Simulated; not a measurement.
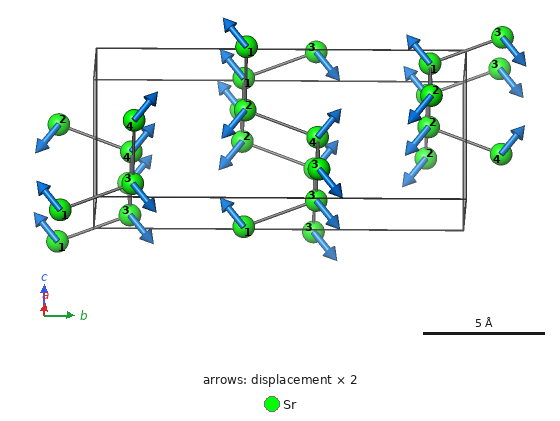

A relaxation of solid Sr (built on the black phosphorus_64 type) (coarse preliminary run). The starting structure is drawn; blue arrows show the displacements (the part carried along by the change of the cell is left out), magnified 2 times.

A ball-and-stick model of the conventional cell (2 times the calculation's cell), seen from a free direction. Lengths and directions refer to the drawn axes.

Case: black phosphorus type (Cmce, No. 64).

Method: DFT PBE, scalar-relativistic, plane waves, PAW.

Input
```yaml
crystal:
  lattice:
    - [2.4234786168, -7.6877720472, 0.0]
    - [2.4234786168, 7.6877720472, 0.0]
    - [0.0, 0.0, 6.4137983937]
  atoms:
    - { symbol: Sr, position: [0.098, 0.902, 0.91] }
    - { symbol: Sr, position: [0.598, 0.402, 0.59] }
    - { symbol: Sr, position: [0.902, 0.098, 0.09] }
    - { symbol: Sr, position: [0.402, 0.598, 0.41] }
basis:
  ecutwfc: 420
kpoints:
  mp_grid: { grid: [4, 4, 4] }
hamiltonian:
  xc: pbe
scf:
  occupations: { method: gaussian, width: 0.1 }
  lower_state_search: "off"
output:
  forces: true
  stress: true
  eigenvalues: true
relax:
  adjacent_minimum: "off"
  f_tol: 0.04
  max_steps: 70
  cell: { stress_tol: 0.4 }
```

Q: Describe the change and its energy.

A: The largest moves relative to the cell, 0.80 Å, are those of Sr1, Sr2, Sr3 and Sr4. Sr4 goes along [0 1 3]. The volume changes by −7.5 %, with a 4.847 → 4.246 Å (−12.4 %), b 15.376 → 14.838 Å (−3.5 %), c 6.414 → 7.017 Å (+9.4 %). Near-neighbour distances that change, for instance: Sr1–Sr3 5.390 → 4.108 Å, Sr1–Sr2 3.176 → 4.098 Å, Sr1–Sr2 (another image) 4.989 → 4.103 Å, Sr1–Sr3 (another image) 3.227 → 3.902 Å. New bonds form: Sr1–Sr2 (4.99 → 4.10 Å), Sr1–Sr3 (5.39 → 4.11 Å), Sr2–Sr4 (5.39 → 4.11 Å), Sr3–Sr4 (4.99 → 4.10 Å). Bond angles that change, for instance: Sr2–Sr1–Sr2 99.5° → 62.4°, Sr2–Sr1–Sr3 103.4° → 90.0°. The space group (tolerance 0.01 Å) goes from Cmce (No. 64) to Fmmm (No. 69). Over 6 accepted moves (7 points after the start) the energy falls by 4.092 eV per cell of the calculation. The largest force component goes from 1.8 to 0.011 eV/Å. Pressure: 1.82 GPa at the start and 0.11 GPa at the end. The SCF was repeated once at an unchanged geometry on a basis and grid sized afresh for the cell, which shifted the energy by less than 0.05 meV per cell of the calculation at most. The run took roughly 50 core-seconds on a shared host.
